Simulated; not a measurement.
# TaN/MgO/RuAl, plane by plane

A film of MgO between TaN and RuAl, with empty space beyond the electrodes. The picture shows the structure after relaxing the atoms with PBE.

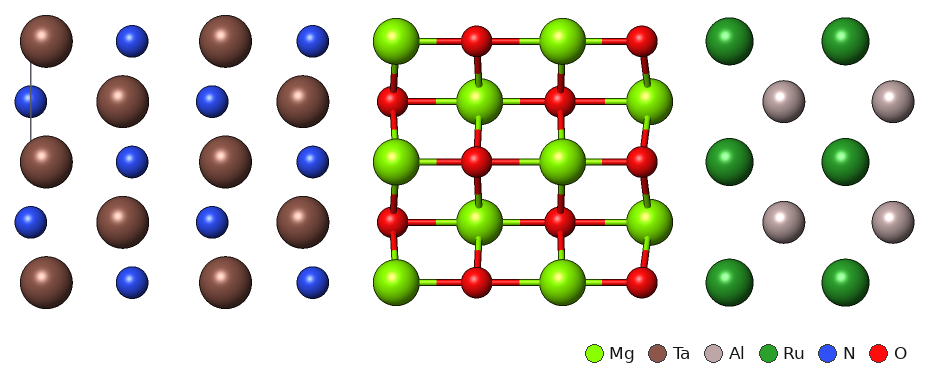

MgO has the rock-salt structure here. Left to right the picture shows four planes of TaN, four planes that hold Mg and O, and four planes of RuAl. From its first to its last plane the MgO film measures 6.38 Å. Next to it the electrodes' nearest planes stand 2.20 Å away on the left and 2.13 Å on the right. The film's planes are no longer flat: the atoms of one plane differ in height by up to 0.20 Å. To share one net in the plane, the materials are stretched (+) or compressed (−) along the interface: TaN by −1.9 %, MgO by +2.0 % and RuAl by +2.2 %.

```
plane         atoms  distance to the next (Å)
    1  1 N and 1 Ta                      2.26
    2  1 N and 1 Ta                      2.32
    3  1 N and 1 Ta                      2.26
    4  1 N and 1 Ta                      2.20
    5  1 O and 1 Mg                      2.12
    6  1 O and 1 Mg                      2.11
    7  1 O and 1 Mg                      2.14
    8  1 O and 1 Mg                      2.13
    9          1 Ru                      1.38
   10          1 Al                      1.57
   11          1 Ru                      1.21
   12          1 Al
```

Cost of the run (relaxation of atoms, PBE, Mg2Ta2AlRuN2O2, 20 atoms, k-mesh 8×8×1, cutoff 420 eV): 2 min of wall time on 4 threads of Arm Neoverse V1, shared host.
